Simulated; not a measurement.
# SrCd: one candidate structure

Aim: relax SrCd from this start, AuCd (B19) type (Pmma, No. 51), and see where it ends.

Method: DFT PBE, scalar-relativistic, plane waves, PAW.

### 1 The structure to begin with

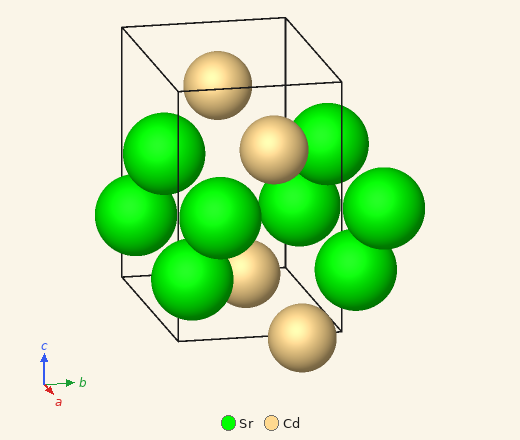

Start, viewed slightly off an axis; strontium green, cadmium orange. 2×1×1 cells are drawn. Atoms on the faces are drawn again on the opposite ones.

As a file:

```cif
data_structure
_symmetry_space_group_name_H-M 'P 1'
_symmetry_Int_Tables_number 1
_cell_length_a 5.7528
_cell_length_b 3.8070
_cell_length_c 5.8737
_cell_angle_alpha 90.000
_cell_angle_beta 90.000
_cell_angle_gamma 90.000
_cell_volume 128.64
loop_
_atom_site_label
_atom_site_type_symbol
_atom_site_fract_x
_atom_site_fract_y
_atom_site_fract_z
_atom_site_occupancy
Sr1 Sr 0.75000 0.00000 0.68700 1
Sr2 Sr 0.25000 0.00000 0.31300 1
Cd1 Cd 0.75000 0.50000 0.18800 1
Cd2 Cd 0.25000 0.50000 0.81200 1
```

### 2 A first look at the start

input.yaml reads:

```yaml
crystal:
  lattice:
    - [5.7527985552, 0.0, 0.0]
    - [0.0, 3.8069990439, 0.0]
    - [0.0, 0.0, 5.8736556677]
  atoms:
    - { symbol: Sr, position: [0.75, 0.0, 0.687] }
    - { symbol: Sr, position: [0.25, 0.0, 0.313] }
    - { symbol: Cd, position: [0.75, 0.5, 0.188] }
    - { symbol: Cd, position: [0.25, 0.5, 0.812] }
basis:
  ecutwfc: 420
kpoints:
  mp_grid: { grid: [4, 6, 4] }
hamiltonian:
  xc: pbe
scf:
  occupations: { method: gaussian, width: 0.1 }
  lower_state_search: "off"
output:
  forces: true
  stress: true
  eigenvalues: true
```

Started as:

```
> dft run input.yaml --threads 1 --pin off --max-ram 2560MiB --backend cpu --events-out ev --progress --plain --runs-dir out
```

Standard output (excerpt; [...] marks lines left out):

```text
[...]
SCF converged after 7 iterations
Free energy (F): -23598.412045 eV
[...]
E sigma→0 (E₀):  -23598.403218 eV
Entropy (-TS):   -0.017654 eV (-4.413 meV/atom)
Fermi energy:    9.150541 eV
[...]
--- Forces (eV/Å), atoms counted from 1 ---
  atom   1  Sr     0.00000000     0.00000000     0.65666465
  atom   2  Sr     0.00000000    -0.00000000    -0.65666465
  atom   3  Cd     0.00000000    -0.00000000    -0.03865225
  atom   4  Cd     0.00000000     0.00000000     0.03865225
[...]
--- Stress (GPa, compression-positive) ---
        0.818207       0.000000       0.000000
        0.000000       1.406164       0.000000
        0.000000       0.000000       0.771727
  P = ⅓ Tr σ = 0.9987 GPa (9.987 kbar)
--- Band table (eV; the first three rows and the last of 36) ---
[...]
```

Wall time 8.6 s (1 thread of Arm Neoverse V1, shared host); peak memory 0.41 GiB.

The probe gives pressure 1.0 GPa, largest force 0.66 eV/Å, gap on this mesh none (metal). Stress or forces are large, so a loose relaxation on a coarse mesh comes first.

### 3 Rough relaxation on the coarse mesh

Changes to input.yaml since step 2:

```diff
@@ -13,3 +13,3 @@
 kpoints:
-  mp_grid: { grid: [4, 6, 4] }
+  mp_grid: { grid: [4, 4, 4] }
 hamiltonian:
@@ -23 +23,6 @@
   eigenvalues: true
+relax:
+  adjacent_minimum: "off"
+  f_tol: 0.04
+  max_steps: 70
+  cell: { stress_tol: 0.4 }
```

Started as:

```
> dft run input.yaml --threads 1 --pin off --max-ram 2560MiB --backend cpu --events-out ev --progress --plain --runs-dir out
```

Standard output:

```text
Warning: RAYON_NUM_THREADS=1 ignored (pool sized by the plan → 1); use --threads N
Engine: dft, aarch64-unknown-linux-gnu
Pseudopotentials: kind: paw
Pseudopotential: Sr, paw, valence charge 10, recommended cutoff 420 eV (normal), Sr.paw
Pseudopotential: Cd, paw, valence charge 20, recommended cutoff 420 eV (normal), Cd.paw
Functional definition: PBE
  parameter kappa = 0.804
  parameter beta = 0.06672455060314922
  exchange = pbe_x(kappa = kappa, mu = beta*pi^2/3)
  correlation = pbe_c(beta = beta)
Crystal: 4 atoms, lattice volume = 128.638 Å³
Basis set: ecut = 420 eV, 2525 PW (Γ), exchange–correlation on 80×54×80 points (8 copies of the dense FFT grid, shifted against one another)
Bands: 36, of which v1, the nominal top of the filled ones, is band 30 counted from 1 (29 counted from 0)
Symmetry: 8 space group operations
Space group: Pmma (ITA 51), of the structure as read, at distance tolerance 5.0e-5 Å
k-points: 27 of 64
Non-local potential: Sr, projectors of the file, l = 0: 3, l = 1: 2, l = 2: 2
Non-local potential: Cd, projectors of the file, l = 0: 3, l = 1: 2, l = 2: 2, l = 3: 1
PAW form: soft (Blöchl's): semilocal exchange-correlation on the pseudo side does not see the compensation charge
PAW one-centre angular grid: Sr, 110 points (default); XC on 64 Gauss nodes
PAW one-centre angular grid: Cd, 590 points (default); XC on 64 Gauss nodes
Initial density: superposition of atomic densities (neutral atoms: chi_scale 0, normalization atom), corrected by the library's trained network
Initial wavefunctions: pseudopotential atomic-orbital guess
Functional: x = pbe(κ = 0.804, μ = 0.2195149727645171), c = pbe(β = 0.06672455060314922)
SCF iter   1: F=—  HF=-23598.482471 eV  |F-HF|=—  |Δ(HF+E_count)|=         —  Δρ=1.68e-3  dr2=6.60e-3  ethr=1.77e-3  ⟨swp⟩=8.7  Hψ=4462  notcnv=0
preconditioner: auto → Kerker (q_TF=auto, 2.403 Å⁻¹)  [metal: Δε(μ)=0.029 eV  Ē_g=11.992 eV  σ=0.100 eV  W_gap=0.16  n_scr=34 (ndim 8)  ℏωp=20.7 eV  f_vac=0.000  D(μ)=2.69/eV (n_scr^D=10)]
SCF iter   2: F=—  HF=-23598.486459 eV  |F-HF|=—  |Δ(HF+E_count)|=   3.99e-3  Δρ=1.14e-3  dr2=3.57e-3  ethr=1.10e-5  ⟨swp⟩=2.8  Hψ=1964  notcnv=0  defer=2
SCF iter   3: F=—  HF=-23598.485869 eV  |F-HF|=—  |Δ(HF+E_count)|=   5.90e-4  Δρ=4.01e-4  dr2=3.14e-4  ethr=5.95e-6  ⟨swp⟩=2.7  Hψ=1481  notcnv=0  defer=2
SCF iter   4: F=—  HF=-23598.485816 eV  |F-HF|=—  |Δ(HF+E_count)|=   5.26e-5  Δρ=1.50e-4  dr2=2.90e-5  ethr=5.24e-7  ⟨swp⟩=2.0  Hψ=1378  notcnv=0  defer=2
SCF iter   5: F=—  HF=-23598.485792 eV  |F-HF|=—  |Δ(HF+E_count)|=   2.49e-5  Δρ=4.83e-5  dr2=3.76e-6  ethr=4.83e-8  ⟨swp⟩=2.2  Hψ=1601  notcnv=0  defer=2
SCF iter   6: F=—  HF=-23598.485791 eV  |F-HF|=—  |Δ(HF+E_count)|=   5.82e-7  Δρ=1.29e-5  dr2=3.24e-7  ethr=6.27e-9  ⟨swp⟩=2.0  Hψ=1370  notcnv=0  defer=2
SCF iter   7: F=-23598.485791 eV  HF=-23598.485791 eV  |F-HF|=7.98e-9  |Δ(HF+E_count)|=   1.96e-8  Δρ=3.08e-6  dr2=2.50e-8  ethr=1.67e-10  ⟨swp⟩=9.3  Hψ=4319  notcnv=0
SCF 1 converged in 7 iterations: F = -23598.485791 eV  dr2 = 2.50e-8
relax step   1: F+E_penalty+E_count = -23598.48579090 eV  Δ(F+E_penalty+E_count) = +0.000e0 eV  max|allowed force component| = 6.499e-1 eV/Å  Δτ_max = 0.0000 Å  P = +0.870 GPa  Ω = 128.638 Å³  (7 SCF iters, dr2 threshold 1.00e-7 eV, accepted)
Crystal: 4 atoms, lattice volume = 130.956 Å³
Basis set: ecut = 420 eV, 2561 PW (Γ), exchange–correlation on 80×54×80 points (8 copies of the dense FFT grid, shifted against one another)
Initial density: handed on by an earlier stage of this run
Initial wavefunctions: those handed on with the density
iter 1 solved again at ethr=9.66e-4 eV; its pass at ethr=3.10e-3 eV (dr2=5.80e-1 eV) is discarded
SCF iter   1: F=—  HF=-23598.798040 eV  |F-HF|=—  |Δ(HF+E_count)|=         —  Δρ=1.03e-2  dr2=5.85e-1  ethr=9.66e-4  ⟨swp⟩=1.0  Hψ=5304  notcnv=0
preconditioner: auto → Resta (q_TF=auto, 2.395 Å⁻¹)  ε∞=3.9  [insulator: Δε(μ)=0.173 eV  Ē_g=12.052 eV  σ=0.100 eV  W_gap=0.71  n_scr=34 (ndim 8)  ℏωp=20.5 eV  f_vac=0.000  D(μ)=2.07/eV (n_scr^D=10)  ε∞_Penn≈3.9]
SCF iter   2: F=—  HF=-23598.665083 eV  |F-HF|=—  |Δ(HF+E_count)|=   1.33e-1  Δρ=3.83e-3  dr2=6.16e-2  ethr=9.66e-4  ⟨swp⟩=3.0  Hψ=1384  notcnv=0
preconditioner: auto → Kerker (q_TF=auto, 2.395 Å⁻¹)  [metal: Δε(μ)=0.045 eV  Ē_g=12.015 eV  σ=0.100 eV  W_gap=0.25  n_scr=34 (ndim 8)  ℏωp=20.5 eV  f_vac=0.000  D(μ)=2.43/eV (n_scr^D=10)]
SCF iter   3: F=—  HF=-23598.656534 eV  |F-HF|=—  |Δ(HF+E_count)|=   8.55e-3  Δρ=1.40e-3  dr2=1.59e-3  ethr=1.03e-4  ⟨swp⟩=2.2  Hψ=1519  notcnv=0  defer=4
SCF iter   4: F=—  HF=-23598.656719 eV  |F-HF|=—  |Δ(HF+E_count)|=   1.85e-4  Δρ=4.42e-4  dr2=7.77e-4  ethr=2.66e-6  ⟨swp⟩=2.0  Hψ=1709  notcnv=0  defer=4
SCF iter   5: F=—  HF=-23598.656557 eV  |F-HF|=—  |Δ(HF+E_count)|=   1.62e-4  Δρ=1.39e-4  dr2=5.33e-5  ethr=1.29e-6  ⟨swp⟩=2.9  Hψ=1510  notcnv=0  defer=4
SCF iter   6: F=—  HF=-23598.656534 eV  |F-HF|=—  |Δ(HF+E_count)|=   2.25e-5  Δρ=5.68e-5  dr2=7.53e-6  ethr=8.88e-8  ⟨swp⟩=2.0  Hψ=1506  notcnv=0  defer=4
SCF iter   7: F=—  HF=-23598.656533 eV  |F-HF|=—  |Δ(HF+E_count)|=   8.35e-7  Δρ=1.39e-5  dr2=5.21e-7  ethr=1.25e-8  ⟨swp⟩=2.3  Hψ=1515  notcnv=0  defer=4
SCF iter   8: F=-23598.656533 eV  HF=-23598.656533 eV  |F-HF|=2.34e-8  |Δ(HF+E_count)|=   4.94e-8  Δρ=4.66e-6  dr2=5.60e-8  ethr=6.67e-10  ⟨swp⟩=8.0  Hψ=4099  notcnv=0
SCF 2 converged in 8 iterations: F = -23598.656533 eV  dr2 = 5.60e-8
relax step   2: F+E_penalty+E_count = -23598.65653335 eV  Δ(F+E_penalty+E_count) = -1.707e-1 eV  max|allowed force component| = 1.516e-1 eV/Å  Δτ_max = 0.1948 Å  P = +0.570 GPa  Ω = 130.956 Å³  energy of the carried Pulay correction = -3.500e-4 eV  (8 SCF iters, dr2 threshold 4.00e-7 eV, accepted)
Crystal: 4 atoms, lattice volume = 133.214 Å³
Basis set: ecut = 420 eV, 2597 PW (Γ), exchange–correlation on 80×54×80 points (8 copies of the dense FFT grid, shifted against one another)
iter 1 solved again at ethr=2.74e-4 eV; its pass at ethr=3.10e-3 eV (dr2=1.64e-1 eV) is discarded
SCF iter   1: F=—  HF=-23598.734508 eV  |F-HF|=—  |Δ(HF+E_count)|=         —  Δρ=6.36e-3  dr2=1.73e-1  ethr=2.74e-4  ⟨swp⟩=1.1  Hψ=5111  notcnv=0
preconditioner: auto → Kerker (q_TF=auto, 2.389 Å⁻¹)  [metal: Δε(μ)=0.018 eV  Ē_g=12.010 eV  σ=0.100 eV  W_gap=0.10  n_scr=38 (ndim 8)  ℏωp=20.3 eV  f_vac=0.000  D(μ)=2.20/eV (n_scr^D=10)]
SCF iter   2: F=—  HF=-23598.706125 eV  |F-HF|=—  |Δ(HF+E_count)|=   2.84e-2  Δρ=3.49e-3  dr2=6.36e-2  ethr=2.74e-4  ⟨swp⟩=1.1  Hψ=974  notcnv=0
SCF iter   3: F=—  HF=-23598.692540 eV  |F-HF|=—  |Δ(HF+E_count)|=   1.36e-2  Δρ=7.30e-4  dr2=1.45e-3  ethr=1.06e-4  ⟨swp⟩=2.0  Hψ=1435  notcnv=0
SCF iter   4: F=—  HF=-23598.692333 eV  |F-HF|=—  |Δ(HF+E_count)|=   2.08e-4  Δρ=2.84e-4  dr2=2.50e-4  ethr=2.42e-6  ⟨swp⟩=2.0  Hψ=1494  notcnv=0
SCF iter   5: F=—  HF=-23598.692266 eV  |F-HF|=—  |Δ(HF+E_count)|=   6.63e-5  Δρ=1.36e-4  dr2=3.48e-5  ethr=4.16e-7  ⟨swp⟩=2.0  Hψ=1350  notcnv=0
SCF iter   6: F=—  HF=-23598.692260 eV  |F-HF|=—  |Δ(HF+E_count)|=   6.13e-6  Δρ=4.23e-5  dr2=2.63e-6  ethr=5.81e-8  ⟨swp⟩=2.0  Hψ=1733  notcnv=0
SCF iter   7: F=-23598.692261 eV  HF=-23598.692261 eV  |F-HF|=3.99e-8  |Δ(HF+E_count)|=   5.04e-7  Δρ=1.19e-5  dr2=2.47e-7  ethr=6.67e-10  ⟨swp⟩=8.0  Hψ=4230  notcnv=0
SCF 3 converged in 7 iterations: F = -23598.692261 eV  dr2 = 2.47e-7
relax step   3: F+E_penalty+E_count = -23598.69226065 eV  Δ(F+E_penalty+E_count) = -3.573e-2 eV  max|allowed force component| = 1.333e-1 eV/Å  Δτ_max = 0.0875 Å  P = +0.243 GPa  Ω = 133.214 Å³  energy of the carried Pulay correction = -6.852e-4 eV  (7 SCF iters, dr2 threshold 4.00e-7 eV, accepted)
Crystal: 4 atoms, lattice volume = 133.613 Å³
Basis set: ecut = 420 eV, 2613 PW (Γ), exchange–correlation on 80×54×80 points (8 copies of the dense FFT grid, shifted against one another)
iter 1 solved again at ethr=4.50e-4 eV; its pass at ethr=3.10e-3 eV (dr2=2.70e-1 eV) is discarded
SCF iter   1: F=—  HF=-23598.790995 eV  |F-HF|=—  |Δ(HF+E_count)|=         —  Δρ=9.46e-3  dr2=2.79e-1  ethr=4.50e-4  ⟨swp⟩=1.0  Hψ=5139  notcnv=0
preconditioner: auto → Kerker (q_TF=auto, 2.387 Å⁻¹)  [metal: Δε(μ)=0.055 eV  Ē_g=11.941 eV  σ=0.100 eV  W_gap=0.30  n_scr=38 (ndim 8)  ℏωp=20.3 eV  f_vac=0.000  D(μ)=1.95/eV (n_scr^D=8)]
SCF iter   2: F=—  HF=-23598.737478 eV  |F-HF|=—  |Δ(HF+E_count)|=   5.35e-2  Δρ=4.88e-3  dr2=8.43e-2  ethr=4.50e-4  ⟨swp⟩=2.0  Hψ=1113  notcnv=0
SCF iter   3: F=—  HF=-23598.718221 eV  |F-HF|=—  |Δ(HF+E_count)|=   1.93e-2  Δρ=8.46e-4  dr2=1.49e-3  ethr=1.40e-4  ⟨swp⟩=2.1  Hψ=1467  notcnv=0
SCF iter   4: F=—  HF=-23598.718196 eV  |F-HF|=—  |Δ(HF+E_count)|=   2.49e-5  Δρ=3.73e-4  dr2=1.96e-4  ethr=2.49e-6  ⟨swp⟩=2.0  Hψ=1485  notcnv=0
SCF iter   5: F=—  HF=-23598.718146 eV  |F-HF|=—  |Δ(HF+E_count)|=   5.03e-5  Δρ=1.14e-4  dr2=2.72e-5  ethr=3.26e-7  ⟨swp⟩=2.0  Hψ=1715  notcnv=0
SCF iter   6: F=—  HF=-23598.718148 eV  |F-HF|=—  |Δ(HF+E_count)|=   1.45e-6  Δρ=3.64e-5  dr2=1.37e-6  ethr=4.53e-8  ⟨swp⟩=2.9  Hψ=1483  notcnv=0
SCF iter   7: F=-23598.718148 eV  HF=-23598.718148 eV  |F-HF|=2.28e-8  |Δ(HF+E_count)|=   3.41e-7  Δρ=9.47e-6  dr2=1.57e-7  ethr=6.67e-10  ⟨swp⟩=8.0  Hψ=4343  notcnv=0
SCF 4 converged in 7 iterations: F = -23598.718148 eV  dr2 = 1.57e-7
relax step   4: F+E_penalty+E_count = -23598.71814788 eV  Δ(F+E_penalty+E_count) = -2.589e-2 eV  max|allowed force component| = 1.647e-2 eV/Å  Δτ_max = 0.1694 Å  P = +0.228 GPa  Ω = 133.613 Å³  energy of the carried Pulay correction = -7.437e-4 eV  (7 SCF iters, dr2 threshold 4.00e-7 eV, accepted)
Initial wavefunctions: pseudopotential atomic-orbital guess (no wavefunctions were taken with the density)
iter 1 solved again at ethr=6.52e-8 eV; its pass at ethr=3.10e-3 eV (dr2=3.91e-5 eV) is discarded
SCF iter   1: F=—  HF=-23598.718853 eV  |F-HF|=—  |Δ(HF+E_count)|=         —  Δρ=6.81e-5  dr2=1.21e-6  ethr=6.52e-8  ⟨swp⟩=4.4  Hψ=7731  notcnv=0
preconditioner: auto → Resta (q_TF=auto, 2.387 Å⁻¹)  ε∞=3.9  [insulator: Δε(μ)=0.141 eV  Ē_g=11.963 eV  σ=0.100 eV  W_gap=0.63  n_scr=38 (ndim 8)  ℏωp=20.3 eV  f_vac=0.000  D(μ)=1.69/eV (n_scr^D=8)  ε∞_Penn≈3.9]
SCF iter   2: F=—  HF=-23598.718842 eV  |F-HF|=—  |Δ(HF+E_count)|=   1.12e-5  Δρ=3.23e-5  dr2=3.25e-7  ethr=2.01e-9  ⟨swp⟩=2.0  Hψ=1707  notcnv=0
SCF iter   3: F=—  HF=-23598.718842 eV  |F-HF|=—  |Δ(HF+E_count)|=   3.15e-7  Δρ=8.16e-6  dr2=2.55e-8  ethr=5.42e-10  ⟨swp⟩=2.0  Hψ=1320  notcnv=0
SCF iter   4: F=-23598.718842 eV  HF=-23598.718842 eV  |F-HF|=5.38e-10  |Δ(HF+E_count)|=   2.16e-8  Δρ=1.09e-6  dr2=1.97e-9  ethr=4.27e-12  ⟨swp⟩=4.6  Hψ=4619  notcnv=0
SCF 5 converged in 4 iterations: F = -23598.718842 eV  dr2 = 1.97e-9
relax step   5: F+E_penalty+E_count = -23598.71884239 eV  Δ(F+E_penalty+E_count) = -6.945e-4 eV  max|allowed force component| = 1.659e-2 eV/Å  Δτ_max = 0.0000 Å  P = +0.225 GPa  Ω = 133.613 Å³  stress off target by 2.94e-1 GPa  SCF on the basis re-selected at this cell (its energy is not comparable with the rows above)  (4 SCF iters)
basis re-selected at this cell: Δ(F+E_penalty+E_count) = -6.945e-4 eV, ΔP = -0.003 GPa vs the last step (what re-selecting the basis moved, of the pressure what is left beyond the Pulay correction that the steps carried, after the strain that the cell walked since its last selection, with what the two solves' SCF thresholds leave and, on support functions, any second-order correction that the steps lacked; it is no measure of the basis error at this ecutwfc). This SCF's stress stands 2.94e-1 GPa from its target on what of the cell is left free (relax.cell.stress_tol is 4.00e-1 GPa) and its largest allowed force component is 1.66e-2 eV/Å (relax.f_tol is 4.00e-2 eV/Å): within both
SCF converged after 4 iterations
Free energy (F): -23598.718842 eV
Harris-Foulkes:  -23598.718842 eV  (|F-HF|=5.38e-10)
Internal energy: -23598.710379 eV  (E = F + TS)
E sigma→0 (E₀):  -23598.714611 eV
Entropy (-TS):   -0.008464 eV (-2.116 meV/atom)
Fermi energy:    8.896307 eV
--- Per-component energies (eV) ---
  E_band       = -1193.984057
  E_kinetic    = 1497.262683
  E_local      = -9052.116774  (includes V_loc(G=0)·N_el)
  E_nonlocal   = 466.821836
  E_hartree    = 3908.259780
  E_xc         = -699.315908
  E_vxc        = -766.219136  (∫ρ·V_xc dr)
  E_paw        = -13552.169137  (= ΣΔE_a)
  E_vpaw       = -1156.253686  (= ΣTr[D̂ρ^β])
  E_aug_tail   = 0.000025  (compensation charges beyond the density's cutoff)
  E_ewald      = -6167.452884
  E_smearing   = -0.008464  (= −TS)
  E_closure    = 0.000000  (closes the sum)
  Σ components = -23598.718842   (vs F -23598.718842, Δ=0.00e0)
--- Forces (eV/Å), atoms counted from 1 ---
  atom   1  Sr     0.00000000    -0.00000000     0.01232997
  atom   2  Sr    -0.00000000     0.00000000    -0.01232997
  atom   3  Cd     0.00000000     0.00000000     0.01659206
  atom   4  Cd    -0.00000000    -0.00000000    -0.01659206
  max |Σ_I F_I| component: 0.00e0 eV/Å
--- Stress (GPa, compression-positive) ---
        0.226947       0.000000      -0.000000
        0.000000       0.152970      -0.000000
       -0.000000      -0.000000       0.294046
  P = ⅓ Tr σ = 0.2247 GPa (2.247 kbar)
--- Band table (eV; the first three rows and the last of 27) ---
  k-point 0: bands = ["-93.8618", "-93.8618", "-54.9066", "-54.9064", "-54.9060", "-54.9058", "-54.8958", "-54.8957", "-27.1292", "-27.1165", "-9.2015", "-9.2012", "-9.0787", "-9.0783", "-9.0357", "-9.0141", "0.1681", "0.1827", "0.1992", "0.2262", "0.2887", "0.3085", "0.3096", "0.3466", "0.3480", "0.4051", "3.0978", "5.4158", "8.5278", "8.5356", "9.4559", "10.0389", "10.0495", "12.1033", "12.1039", "13.0488"]
  k-point 1: bands = ["-93.8618", "-93.8618", "-54.9066", "-54.9064", "-54.9059", "-54.9058", "-54.8957", "-54.8957", "-27.1273", "-27.1183", "-9.1877", "-9.1840", "-9.1012", "-9.0965", "-9.0330", "-9.0177", "0.1793", "0.2070", "0.2208", "0.2295", "0.2832", "0.3152", "0.3205", "0.3425", "0.3476", "0.3756", "3.4186", "5.1619", "7.9875", "8.6612", "9.6480", "9.6679", "10.2962", "11.1139", "12.6672", "12.7157"]
  k-point 2: bands = ["-93.8618", "-93.8618", "-54.9065", "-54.9065", "-54.9059", "-54.9058", "-54.8957", "-54.8957", "-27.1235", "-27.1221", "-9.1521", "-9.1463", "-9.1458", "-9.1347", "-9.0267", "-9.0248", "0.2002", "0.2055", "0.2498", "0.2587", "0.2943", "0.3115", "0.3266", "0.3313", "0.3389", "0.3422", "4.2366", "4.3061", "8.4864", "8.4934", "9.0012", "9.1135", "10.7402", "10.7976", "12.4733", "12.5122"]
  k-point 26: bands = ["-93.8618", "-93.8618", "-54.9064", "-54.9064", "-54.9058", "-54.9058", "-54.8968", "-54.8968", "-27.1003", "-27.1003", "-9.3569", "-9.3569", "-9.1729", "-9.1729", "-9.0302", "-9.0302", "0.1792", "0.1792", "0.2442", "0.2442", "0.2494", "0.2494", "0.2824", "0.2824", "0.4645", "0.4645", "5.9179", "5.9179", "8.7288", "8.7288", "9.0054", "9.0054", "10.0423", "10.0423", "12.0312", "12.0312"]
--- Relaxed structure (4 steps of the walk, 4 accepted, 1 SCFs on fresh bases) ---
  F+E_penalty+E_count = -23598.71884239 eV   max|allowed force component| = 1.659e-2 eV/Å   (the final SCF, on the basis selected at the relaxed cell)
  cell:  # Å, volume = 133.6126 Å³
    - [5.937940095723676, 1.707833579960457e-32, 3.9506511729205754e-33]
    - [1.1301839867437766e-32, 3.7933597732116175, 1.3353188233312052e-18]
    - [4.033648046298374e-33, 2.0602061845571228e-18, 5.931812489125131]
  atoms:
    - { symbol: Sr, position: [0.75, 5.046894356990906e-18, 0.7459275336368549] }
    - { symbol: Sr, position: [0.24999999999999997, -5.046894356990906e-18, 0.2540724663631448] }
    - { symbol: Cd, position: [0.75, 0.4999999999999999, 0.24373660982783507] }
    - { symbol: Cd, position: [0.24999999999999997, 0.4999999999999999, 0.7562633901721646] }
```

It took 37 s on 1 thread of Arm Neoverse V1, shared host; peak memory 0.41 GiB.

Relaxation path:

```
step  E - E(step 1) (eV/cell)  largest force component (eV/Å)  pressure (GPa)  volume (Å³)
   1                   0.0000                          0.6499            0.87       128.64
   2                  -0.1707                          0.1516            0.57       130.96
   3                  -0.2065                          0.1333            0.24       133.21
   4                  -0.2324                          0.0165            0.23       133.61
   5                  -0.2331                          0.0166            0.22       133.61
```

Step 1 is the start. Step 5 repeats the geometry before it on a plane-wave basis chosen anew for that cell, so its energy need not be comparable with the rows above.

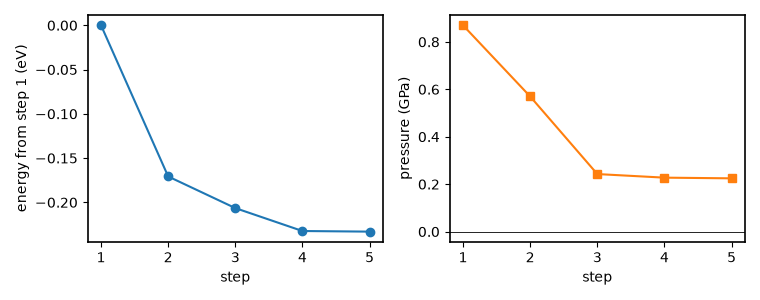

Energy and pressure along the relaxation.

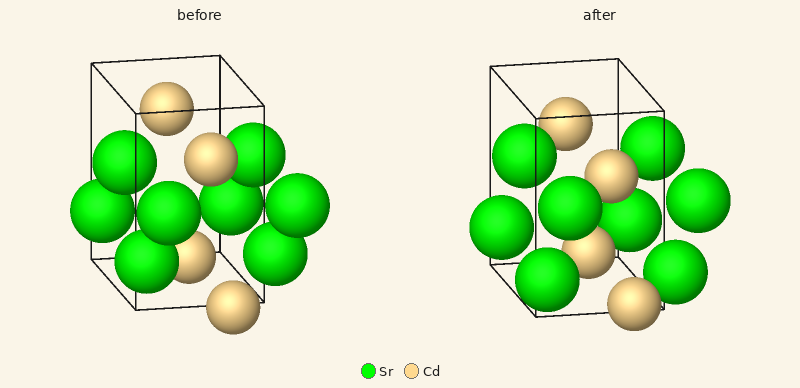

The structure before (left) and after (right) the relaxation, drawn at the same scale.

|  | before | after | change |
| --- | --- | --- | --- |
| a (Å) | 5.753 | 5.938 | +3.2 % |
| b (Å) | 3.807 | 3.793 | -0.4 % |
| c (Å) | 5.874 | 5.932 | +1.0 % |
| volume (Å³/atom) | 32.16 | 33.40 | +3.9 % |
| shortest distance (Å) | 3.495 | 3.510 | +0.4 % |
| space group (0.01 Å) | Pmma | Pmma | same |

Forces and stress were held to the start's 8 operations: a distortion of lower symmetry was not tested.

(Part 1 of 3 ends here.)
